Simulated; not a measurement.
## Molecular dynamics of BHCl2 (part 1 of 3)

System: BHCl2.
Method: RKS PBE/def2-SVP.

It belongs to a series of runs on one base structure; here: dynamics from the start. Figures and captions count atoms from 1; the log counts them from 0 in places.

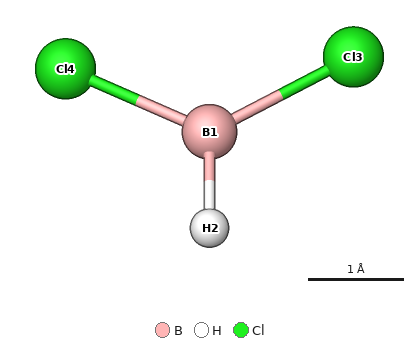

*The starting structure (ball-and-stick view, seen at an oblique angle; atoms are numbered from 1 in the order of the input).*

**Summary**

```json
{"quantity": "outcome", "value": "finished"}
{"quantity": "mean temperature over the second half", "value": "98 K"}
{"quantity": "trajectory", "value": "100 steps, 25 fs"}
{"quantity": "ensemble", "value": "nve"}
{"quantity": "temperature in the input", "value": "200.0 K"}
{"quantity": "time step", "value": "0.25 fs"}
{"quantity": "potential energy (last step)", "value": "−25720.0292 eV"}
{"quantity": "mean-field energy (last step)", "value": "−25720.0292 eV"}
{"quantity": "largest force (length of the vector) (last step)", "value": "0.386 eV/Å"}
{"quantity": "hardware", "value": "1 thread of Arm Neoverse V1, 24 GiB of memory available, shared host"}
{"quantity": "wall time", "value": "87 s"}
{"quantity": "peak memory", "value": "0.092 GiB"}
```

**Remarks**

So short a trajectory is not equilibrated.

**The input**
```yaml
crystal:
  periodic: [false, false, false]
  atoms:
    - { symbol: B, position_ang: [0.0, 0.0, -0.036785] }
    - { symbol: H, position_ang: [0.0, 0.0, 1.171667] }
    - { symbol: Cl, position_ang: [1.519792, 0.0, -0.902441] }
    - { symbol: Cl, position_ang: [-1.519792, 0.0, -0.902441] }
basis:
  gaussian: { orbitals: def2-SVP }
hamiltonian:
  xc: pbe
md:
  timestep: 0.25
  n_steps: 100
  ensemble: nve
  temperature: 200.0
  initial_velocities: maxwell_boltzmann
  seed: 195882
  masses: [{ species: H, mass: 2.014 }]
```

Launched with:
```bash
dft run input.yaml --threads 1 --pin off --max-ram 2048MiB --backend cpu --events-out ev --progress --plain --runs-dir out
```

**The program's output**
```
Engine: dft, aarch64-unknown-linux-gnu
Functional definition: PBE
  parameter kappa = 0.804
  parameter beta = 0.06672455060314922
  exchange = pbe_x(kappa = kappa, mu = beta*pi^2/3)
  correlation = pbe_c(beta = beta)
602 factors; their error is unknown
mean field evaluation 1: about -25719.0093 eV, gradient 1.8e1 eV
mean field evaluation 2: about -25717.9590 eV, gradient 2.6e1 eV
mean field evaluation 4: about -25720.0593 eV, gradient 5.1e-1 eV
mean field evaluation 8: about -25720.0317 eV, gradient 3.8e-2 eV
mean field -25720.03172896 eV, -945.1937323757 hartree, gradient 2.7e-5 eV, S^2 0.000000; 0 other end points of the search recorded, 0 dependent functions left out
the calculation of the forces begins
reference -25720.03175298 eV, -945.1937332583 hartree; 20, 20 occupied and 35, 35 virtual orbitals, 602 factors
md step     0: t =     0.00 fs  T =   200.0 K  F+E_penalty+E_count = -25720.03172896 eV  E_kin = 0.051704 eV  conserved = -25719.98002496 eV  (25 SCF iters)
these checks for a lower state are left out or cut short: starts, cluster_reference, orbital_swaps, neighbouring_geometries, increment
602 factors; their error is unknown
mean field evaluation 16: about -25720.0598 eV, gradient 1.8e-1 eV
mean field -25720.03140274 eV, -945.1937203874 hartree, gradient 2.2e-5 eV, S^2 0.000000; 0 other end points of the search recorded, 0 dependent functions left out
the calculation of the forces begins
reference -25720.03142674 eV, -945.1937212691 hartree; 20, 20 occupied and 35, 35 virtual orbitals, 602 factors
md step     1: t =     0.25 fs  T =   198.7 K  F+E_penalty+E_count = -25720.03140274 eV  E_kin = 0.051377 eV  conserved = -25719.98002539 eV  (21 SCF iters)
[... from here on the SCF iterations and repeated set-up lines of each step are left out, up to the last step ...]
md step     2: t =     0.50 fs  T =   195.1 K  F+E_penalty+E_count = -25720.03045690 eV  E_kin = 0.050432 eV  conserved = -25719.98002451 eV  (21 SCF iters)
md step     3: t =     0.75 fs  T =   189.1 K  F+E_penalty+E_count = -25720.02890989 eV  E_kin = 0.048888 eV  conserved = -25719.98002226 eV  (21 SCF iters)
md step     4: t =     1.00 fs  T =   181.0 K  F+E_penalty+E_count = -25720.02680179 eV  E_kin = 0.046783 eV  conserved = -25719.98001867 eV  (20 SCF iters)
md step     5: t =     1.25 fs  T =   170.9 K  F+E_penalty+E_count = -25720.02419406 eV  E_kin = 0.044180 eV  conserved = -25719.98001376 eV  (21 SCF iters)
md step     6: t =     1.50 fs  T =   159.2 K  F+E_penalty+E_count = -25720.02116849 eV  E_kin = 0.041161 eV  conserved = -25719.98000769 eV  (19 SCF iters)
md step     7: t =     1.75 fs  T =   146.3 K  F+E_penalty+E_count = -25720.01782501 eV  E_kin = 0.037824 eV  conserved = -25719.98000067 eV  (18 SCF iters)
md step     8: t =     2.00 fs  T =   132.6 K  F+E_penalty+E_count = -25720.01427850 eV  E_kin = 0.034286 eV  conserved = -25719.97999289 eV  (19 SCF iters)
md step     9: t =     2.25 fs  T =   118.6 K  F+E_penalty+E_count = -25720.01065470 eV  E_kin = 0.030670 eV  conserved = -25719.97998474 eV  (19 SCF iters)
md step    10: t =     2.50 fs  T =   104.9 K  F+E_penalty+E_count = -25720.00708504 eV  E_kin = 0.027108 eV  conserved = -25719.97997655 eV  (19 SCF iters)
md step    11: t =     2.75 fs  T =    91.8 K  F+E_penalty+E_count = -25720.00370115 eV  E_kin = 0.023732 eV  conserved = -25719.97996870 eV  (19 SCF iters)
md step    12: t =     3.00 fs  T =    79.9 K  F+E_penalty+E_count = -25720.00062882 eV  E_kin = 0.020667 eV  conserved = -25719.97996157 eV  (19 SCF iters)
md step    13: t =     3.25 fs  T =    69.7 K  F+E_penalty+E_count = -25719.99798208 eV  E_kin = 0.018027 eV  conserved = -25719.97995551 eV  (18 SCF iters)
md step    14: t =     3.50 fs  T =    61.5 K  F+E_penalty+E_count = -25719.99585754 eV  E_kin = 0.015907 eV  conserved = -25719.97995085 eV  (19 SCF iters)
md step    15: t =     3.75 fs  T =    55.6 K  F+E_penalty+E_count = -25719.99432954 eV  E_kin = 0.014382 eV  conserved = -25719.97994782 eV  (19 SCF iters)
md step    16: t =     4.00 fs  T =    52.2 K  F+E_penalty+E_count = -25719.99344635 eV  E_kin = 0.013500 eV  conserved = -25719.97994658 eV  (19 SCF iters)
md step    17: t =     4.25 fs  T =    51.4 K  F+E_penalty+E_count = -25719.99322770 eV  E_kin = 0.013281 eV  conserved = -25719.97994720 eV  (19 SCF iters)
md step    18: t =     4.50 fs  T =    53.0 K  F+E_penalty+E_count = -25719.99366381 eV  E_kin = 0.013714 eV  conserved = -25719.97994963 eV  (19 SCF iters)
md step    19: t =     4.75 fs  T =    57.1 K  F+E_penalty+E_count = -25719.99471605 eV  E_kin = 0.014762 eV  conserved = -25719.97995373 eV  (19 SCF iters)
md step    20: t =     5.00 fs  T =    63.3 K  F+E_penalty+E_count = -25719.99631910 eV  E_kin = 0.016360 eV  conserved = -25719.97995928 eV  (19 SCF iters)
md step    21: t =     5.25 fs  T =    71.2 K  F+E_penalty+E_count = -25719.99838453 eV  E_kin = 0.018419 eV  conserved = -25719.97996596 eV  (18 SCF iters)
md step    22: t =     5.50 fs  T =    80.6 K  F+E_penalty+E_count = -25720.00080546 eV  E_kin = 0.020832 eV  conserved = -25719.97997345 eV  (19 SCF iters)
md step    23: t =     5.75 fs  T =    90.8 K  F+E_penalty+E_count = -25720.00346206 eV  E_kin = 0.023481 eV  conserved = -25719.97998134 eV  (18 SCF iters)
md step    24: t =     6.00 fs  T =   101.5 K  F+E_penalty+E_count = -25720.00622744 eV  E_kin = 0.026238 eV  conserved = -25719.97998927 eV  (18 SCF iters)
md step    25: t =     6.25 fs  T =   112.1 K  F+E_penalty+E_count = -25720.00897369 eV  E_kin = 0.028977 eV  conserved = -25719.97999688 eV  (24 SCF iters)
md step    26: t =     6.50 fs  T =   122.1 K  F+E_penalty+E_count = -25720.01157751 eV  E_kin = 0.031574 eV  conserved = -25719.98000383 eV  (19 SCF iters)
md step    27: t =     6.75 fs  T =   131.2 K  F+E_penalty+E_count = -25720.01392540 eV  E_kin = 0.033916 eV  conserved = -25719.98000987 eV  (18 SCF iters)
md step    28: t =     7.00 fs  T =   138.9 K  F+E_penalty+E_count = -25720.01591782 eV  E_kin = 0.035903 eV  conserved = -25719.98001467 eV  (18 SCF iters)
md step    29: t =     7.25 fs  T =   144.9 K  F+E_penalty+E_count = -25720.01747303 eV  E_kin = 0.037455 eV  conserved = -25719.98001831 eV  (19 SCF iters)
md step    30: t =     7.50 fs  T =   149.0 K  F+E_penalty+E_count = -25720.01852875 eV  E_kin = 0.038508 eV  conserved = -25719.98002061 eV  (19 SCF iters)
md step    31: t =     7.75 fs  T =   150.9 K  F+E_penalty+E_count = -25720.01904388 eV  E_kin = 0.039022 eV  conserved = -25719.98002156 eV  (19 SCF iters)
md step    32: t =     8.00 fs  T =   150.8 K  F+E_penalty+E_count = -25720.01899870 eV  E_kin = 0.038978 eV  conserved = -25719.98002120 eV  (19 SCF iters)
md step    33: t =     8.25 fs  T =   148.4 K  F+E_penalty+E_count = -25720.01839433 eV  E_kin = 0.038375 eV  conserved = -25719.98001960 eV  (19 SCF iters)
md step    34: t =     8.50 fs  T =   144.0 K  F+E_penalty+E_count = -25720.01725142 eV  E_kin = 0.037235 eV  conserved = -25719.98001692 eV  (18 SCF iters)
md step    35: t =     8.75 fs  T =   137.7 K  F+E_penalty+E_count = -25720.01560822 eV  E_kin = 0.035595 eV  conserved = -25719.98001330 eV  (19 SCF iters)
md step    36: t =     9.00 fs  T =   129.6 K  F+E_penalty+E_count = -25720.01351826 eV  E_kin = 0.033509 eV  conserved = -25719.98000891 eV  (18 SCF iters)
md step    37: t =     9.25 fs  T =   120.1 K  F+E_penalty+E_count = -25720.01104767 eV  E_kin = 0.031044 eV  conserved = -25719.98000388 eV  (19 SCF iters)
md step    38: t =     9.50 fs  T =   109.4 K  F+E_penalty+E_count = -25720.00827256 eV  E_kin = 0.028274 eV  conserved = -25719.97999848 eV  (18 SCF iters)
md step    39: t =     9.75 fs  T =    97.8 K  F+E_penalty+E_count = -25720.00527594 eV  E_kin = 0.025283 eV  conserved = -25719.97999285 eV  (18 SCF iters)
md step    40: t =    10.00 fs  T =    85.7 K  F+E_penalty+E_count = -25720.00214503 eV  E_kin = 0.022158 eV  conserved = -25719.97998701 eV  (19 SCF iters)
md step    41: t =    10.25 fs  T =    73.4 K  F+E_penalty+E_count = -25719.99896900 eV  E_kin = 0.018988 eV  conserved = -25719.97998138 eV  (19 SCF iters)
md step    42: t =    10.50 fs  T =    61.3 K  F+E_penalty+E_count = -25719.99583580 eV  E_kin = 0.015860 eV  conserved = -25719.97997597 eV  (19 SCF iters)
md step    43: t =    10.75 fs  T =    49.7 K  F+E_penalty+E_count = -25719.99283036 eV  E_kin = 0.012860 eV  conserved = -25719.97997081 eV  (19 SCF iters)
md step    44: t =    11.00 fs  T =    38.9 K  F+E_penalty+E_count = -25719.99003277 eV  E_kin = 0.010067 eV  conserved = -25719.97996618 eV  (18 SCF iters)
md step    45: t =    11.25 fs  T =    29.2 K  F+E_penalty+E_count = -25719.98751598 eV  E_kin = 0.007554 eV  conserved = -25719.97996201 eV  (18 SCF iters)
md step    46: t =    11.50 fs  T =    20.8 K  F+E_penalty+E_count = -25719.98534496 eV  E_kin = 0.005386 eV  conserved = -25719.97995853 eV  (18 SCF iters)
md step    47: t =    11.75 fs  T =    14.0 K  F+E_penalty+E_count = -25719.98357488 eV  E_kin = 0.003619 eV  conserved = -25719.97995572 eV  (18 SCF iters)
md step    48: t =    12.00 fs  T =     8.9 K  F+E_penalty+E_count = -25719.98225043 eV  E_kin = 0.002297 eV  conserved = -25719.97995362 eV  (19 SCF iters)
md step    49: t =    12.25 fs  T =     5.6 K  F+E_penalty+E_count = -25719.98140500 eV  E_kin = 0.001453 eV  conserved = -25719.97995228 eV  (18 SCF iters)
md step    50: t =    12.50 fs  T =     4.3 K  F+E_penalty+E_count = -25719.98106009 eV  E_kin = 0.001108 eV  conserved = -25719.97995170 eV  (17 SCF iters)
md step    51: t =    12.75 fs  T =     4.9 K  F+E_penalty+E_count = -25719.98122496 eV  E_kin = 0.001273 eV  conserved = -25719.97995189 eV  (17 SCF iters)
md step    52: t =    13.00 fs  T =     7.5 K  F+E_penalty+E_count = -25719.98189650 eV  E_kin = 0.001944 eV  conserved = -25719.97995285 eV  (23 SCF iters)
md step    53: t =    13.25 fs  T =    12.0 K  F+E_penalty+E_count = -25719.98305929 eV  E_kin = 0.003105 eV  conserved = -25719.97995457 eV  (18 SCF iters)
md step    54: t =    13.50 fs  T =    18.3 K  F+E_penalty+E_count = -25719.98468579 eV  E_kin = 0.004729 eV  conserved = -25719.97995702 eV  (19 SCF iters)
md step    55: t =    13.75 fs  T =    26.2 K  F+E_penalty+E_count = -25719.98673688 eV  E_kin = 0.006777 eV  conserved = -25719.97996016 eV  (19 SCF iters)
md step    56: t =    14.00 fs  T =    35.6 K  F+E_penalty+E_count = -25719.98916246 eV  E_kin = 0.009199 eV  conserved = -25719.97996394 eV  (19 SCF iters)
md step    57: t =    14.25 fs  T =    46.2 K  F+E_penalty+E_count = -25719.99190241 eV  E_kin = 0.011934 eV  conserved = -25719.97996837 eV  (19 SCF iters)
md step    58: t =    14.50 fs  T =    57.7 K  F+E_penalty+E_count = -25719.99488740 eV  E_kin = 0.014914 eV  conserved = -25719.97997321 eV  (18 SCF iters)
md step    59: t =    14.75 fs  T =    69.9 K  F+E_penalty+E_count = -25719.99804069 eV  E_kin = 0.018062 eV  conserved = -25719.97997845 eV  (19 SCF iters)
md step    60: t =    15.00 fs  T =    82.4 K  F+E_penalty+E_count = -25720.00127952 eV  E_kin = 0.021295 eV  conserved = -25719.97998406 eV  (19 SCF iters)
md step    61: t =    15.25 fs  T =    94.9 K  F+E_penalty+E_count = -25720.00451675 eV  E_kin = 0.024527 eV  conserved = -25719.97998985 eV  (19 SCF iters)
md step    62: t =    15.50 fs  T =   107.0 K  F+E_penalty+E_count = -25720.00766316 eV  E_kin = 0.027667 eV  conserved = -25719.97999568 eV  (19 SCF iters)
md step    63: t =    15.75 fs  T =   118.5 K  F+E_penalty+E_count = -25720.01062960 eV  E_kin = 0.030628 eV  conserved = -25719.98000124 eV  (19 SCF iters)
md step    64: t =    16.00 fs  T =   128.9 K  F+E_penalty+E_count = -25720.01332987 eV  E_kin = 0.033323 eV  conserved = -25719.98000650 eV  (18 SCF iters)
md step    65: t =    16.25 fs  T =   138.0 K  F+E_penalty+E_count = -25720.01568301 eV  E_kin = 0.035672 eV  conserved = -25719.98001128 eV  (21 SCF iters)
md step    66: t =    16.50 fs  T =   145.4 K  F+E_penalty+E_count = -25720.01761622 eV  E_kin = 0.037601 eV  conserved = -25719.98001539 eV  (21 SCF iters)
md step    67: t =    16.75 fs  T =   151.0 K  F+E_penalty+E_count = -25720.01906766 eV  E_kin = 0.039049 eV  conserved = -25719.98001867 eV  (20 SCF iters)
md step    68: t =    17.00 fs  T =   154.6 K  F+E_penalty+E_count = -25720.01998917 eV  E_kin = 0.039968 eV  conserved = -25719.98002095 eV  (21 SCF iters)
md step    69: t =    17.25 fs  T =   156.0 K  F+E_penalty+E_count = -25720.02034877 eV  E_kin = 0.040327 eV  conserved = -25719.98002209 eV  (21 SCF iters)
md step    70: t =    17.50 fs  T =   155.2 K  F+E_penalty+E_count = -25720.02013284 eV  E_kin = 0.040111 eV  conserved = -25719.98002197 eV  (21 SCF iters)
md step    71: t =    17.75 fs  T =   152.1 K  F+E_penalty+E_count = -25720.01934784 eV  E_kin = 0.039327 eV  conserved = -25719.98002053 eV  (21 SCF iters)
md step    72: t =    18.00 fs  T =   147.0 K  F+E_penalty+E_count = -25720.01802133 eV  E_kin = 0.038004 eV  conserved = -25719.98001773 eV  (21 SCF iters)
md step    73: t =    18.25 fs  T =   140.0 K  F+E_penalty+E_count = -25720.01620228 eV  E_kin = 0.036189 eV  conserved = -25719.98001364 eV  (21 SCF iters)
md step    74: t =    18.50 fs  T =   131.3 K  F+E_penalty+E_count = -25720.01396029 eV  E_kin = 0.033952 eV  conserved = -25719.98000830 eV  (19 SCF iters)
md step    75: t =    18.75 fs  T =   121.4 K  F+E_penalty+E_count = -25720.01138414 eV  E_kin = 0.031382 eV  conserved = -25719.98000190 eV  (19 SCF iters)
md step    76: t =    19.00 fs  T =   110.6 K  F+E_penalty+E_count = -25720.00857903 eV  E_kin = 0.028584 eV  conserved = -25719.97999467 eV  (25 SCF iters)
md step    77: t =    19.25 fs  T =    99.3 K  F+E_penalty+E_count = -25720.00566289 eV  E_kin = 0.025676 eV  conserved = -25719.97998688 eV  (19 SCF iters)
md step    78: t =    19.50 fs  T =    88.1 K  F+E_penalty+E_count = -25720.00276181 eV  E_kin = 0.022783 eV  conserved = -25719.97997888 eV  (19 SCF iters)
md step    79: t =    19.75 fs  T =    77.5 K  F+E_penalty+E_count = -25720.00000474 eV  E_kin = 0.020034 eV  conserved = -25719.97997103 eV  (19 SCF iters)
md step    80: t =    20.00 fs  T =    67.9 K  F+E_penalty+E_count = -25719.99751773 eV  E_kin = 0.017554 eV  conserved = -25719.97996372 eV  (19 SCF iters)
md step    81: t =    20.25 fs  T =    59.8 K  F+E_penalty+E_count = -25719.99541788 eV  E_kin = 0.015461 eV  conserved = -25719.97995730 eV  (19 SCF iters)
md step    82: t =    20.50 fs  T =    53.6 K  F+E_penalty+E_count = -25719.99380767 eV  E_kin = 0.013856 eV  conserved = -25719.97995213 eV  (19 SCF iters)
md step    83: t =    20.75 fs  T =    49.6 K  F+E_penalty+E_count = -25719.99276966 eV  E_kin = 0.012821 eV  conserved = -25719.97994846 eV  (19 SCF iters)
md step    84: t =    21.00 fs  T =    48.0 K  F+E_penalty+E_count = -25719.99236218 eV  E_kin = 0.012416 eV  conserved = -25719.97994652 eV  (19 SCF iters)
md step    85: t =    21.25 fs  T =    49.0 K  F+E_penalty+E_count = -25719.99261623 eV  E_kin = 0.012670 eV  conserved = -25719.97994640 eV  (19 SCF iters)
md step    86: t =    21.50 fs  T =    52.6 K  F+E_penalty+E_count = -25719.99353375 eV  E_kin = 0.013586 eV  conserved = -25719.97994811 eV  (19 SCF iters)
md step    87: t =    21.75 fs  T =    58.5 K  F+E_penalty+E_count = -25719.99508752 eV  E_kin = 0.015136 eV  conserved = -25719.97995157 eV  (19 SCF iters)
md step    88: t =    22.00 fs  T =    66.8 K  F+E_penalty+E_count = -25719.99722253 eV  E_kin = 0.017266 eV  conserved = -25719.97995658 eV  (19 SCF iters)
md step    89: t =    22.25 fs  T =    77.0 K  F+E_penalty+E_count = -25719.99985886 eV  E_kin = 0.019896 eV  conserved = -25719.97996289 eV  (19 SCF iters)
md step    90: t =    22.50 fs  T =    88.7 K  F+E_penalty+E_count = -25720.00289587 eV  E_kin = 0.022926 eV  conserved = -25719.97997016 eV  (19 SCF iters)
md step    91: t =    22.75 fs  T =   101.5 K  F+E_penalty+E_count = -25720.00621717 eV  E_kin = 0.026239 eV  conserved = -25719.97997804 eV  (19 SCF iters)
md step    92: t =    23.00 fs  T =   114.9 K  F+E_penalty+E_count = -25720.00969643 eV  E_kin = 0.029710 eV  conserved = -25719.97998614 eV  (19 SCF iters)
md step    93: t =    23.25 fs  T =   128.5 K  F+E_penalty+E_count = -25720.01320324 eV  E_kin = 0.033209 eV  conserved = -25719.97999409 eV  (18 SCF iters)
md step    94: t =    23.50 fs  T =   141.6 K  F+E_penalty+E_count = -25720.01660901 eV  E_kin = 0.036607 eV  conserved = -25719.98000156 eV  (18 SCF iters)
md step    95: t =    23.75 fs  T =   153.9 K  F+E_penalty+E_count = -25720.01979231 eV  E_kin = 0.039784 eV  conserved = -25719.98000824 eV  (18 SCF iters)
md step    96: t =    24.00 fs  T =   164.9 K  F+E_penalty+E_count = -25720.02264368 eV  E_kin = 0.042630 eV  conserved = -25719.98001389 eV  (18 SCF iters)
md step    97: t =    24.25 fs  T =   174.3 K  F+E_penalty+E_count = -25720.02506942 eV  E_kin = 0.045051 eV  conserved = -25719.98001836 eV  (18 SCF iters)
md step    98: t =    24.50 fs  T =   181.7 K  F+E_penalty+E_count = -25720.02699441 eV  E_kin = 0.046973 eV  conserved = -25719.98002152 eV  (19 SCF iters)
md step    99: t =    24.75 fs  T =   187.0 K  F+E_penalty+E_count = -25720.02836402 eV  E_kin = 0.048341 eV  conserved = -25719.98002333 eV  (19 SCF iters)
these checks for a lower state are left out or cut short: starts, cluster_reference, orbital_swaps, neighbouring_geometries, increment
602 factors; their error is unknown
mean field -25720.02914485 eV, -945.1936374112 hartree, gradient 8.1e-5 eV, S^2 0.000000; 0 other end points of the search recorded, 0 dependent functions left out
the calculation of the forces begins
reference -25720.02916889 eV, -945.1936382949 hartree; 20, 20 occupied and 35, 35 virtual orbitals, 602 factors
602 factors; their error is unknown
mean field -25720.02914485 eV, -945.1936374112 hartree, gradient 8.1e-5 eV, S^2 0.000000; 1 other end points of the search recorded, 0 dependent functions left out
the calculation of the forces begins
reference -25720.02916889 eV, -945.1936382949 hartree; 20, 20 occupied and 35, 35 virtual orbitals, 602 factors
md step   100: t =    25.00 fs  T =   190.0 K  F+E_penalty+E_count = -25720.02914485 eV  E_kin = 0.049121 eV  conserved = -25719.98002381 eV  (25 SCF iters)
```
